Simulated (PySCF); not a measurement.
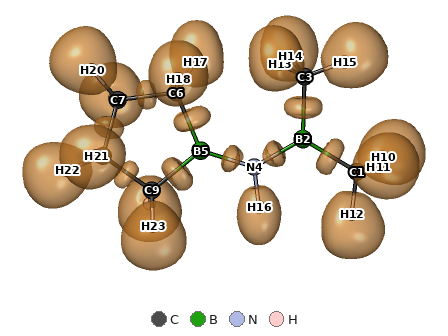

The picture shows: C6H15B2N (SMILES CB(C)NB1CCCC1). Isosurface of the ELF at 0.85 (orange), seen across its widest extent. Only the valence region is drawn (cores and ρ < 0.01 e/Å³ removed).

Geometry: GFN2-xTB.

Method: PBE0/pcSseg-1, SCF density, gas phase, non-relativistic in PySCF.

```xyz
24

C    -3.4174    0.5128   -0.8003
B    -2.0680    0.0572   -0.1005
C    -2.1297   -0.8513    1.1941
N    -0.8350    0.4814   -0.6610
B     0.5122    0.2382   -0.3201
C     1.1113   -0.6395    0.8585
C     2.6079   -0.7388    0.5206
C     2.9516    0.5681   -0.1953
C     1.7519    0.8472   -1.1129
H    -4.0204   -0.3516   -1.0746
H    -4.0299    1.0973   -0.1154
H    -3.2723    1.1105   -1.6985
H    -1.5627   -0.4198    2.0154
H    -1.6942   -1.8299    1.0031
H    -3.1464   -1.0138    1.5429
H    -0.9428    1.0795   -1.4716
H     0.6748   -1.6267    1.0004
H     0.9918   -0.1119    1.8086
H     2.7679   -1.5753   -0.1631
H     3.2301   -0.9002    1.4019
H     3.0386    1.3704    0.5405
H     3.8963    0.5028   -0.7373
H     1.6846    1.9048   -1.3725
H     1.8880    0.3082   -2.0554
```

Question: What do the ELF domains correspond to?

Answer: The surface consists of four regions between bonded B–C atoms (shared pairs), two regions between bonded B–N atoms (shared pairs), three regions between bonded C–C atoms (shared pairs) and 15 regions around hydrogen nuclei.

Values along some short contacts:
B–N (1.41 Å): the ELF peaks at about 0.95 between the atoms (a polar covalent bond). C–C (1.53 Å): the ELF peaks at about 0.95 between the atoms: a shared electron pair.

Run time: the PBE0/pcSseg-1 NMR shielding run behind this (24 atoms in its input) took 1.7 min (wall time) on one thread of Arm Neoverse N1, with a peak memory of 1.1 GiB. The host was shared with other jobs, which can slow a run.
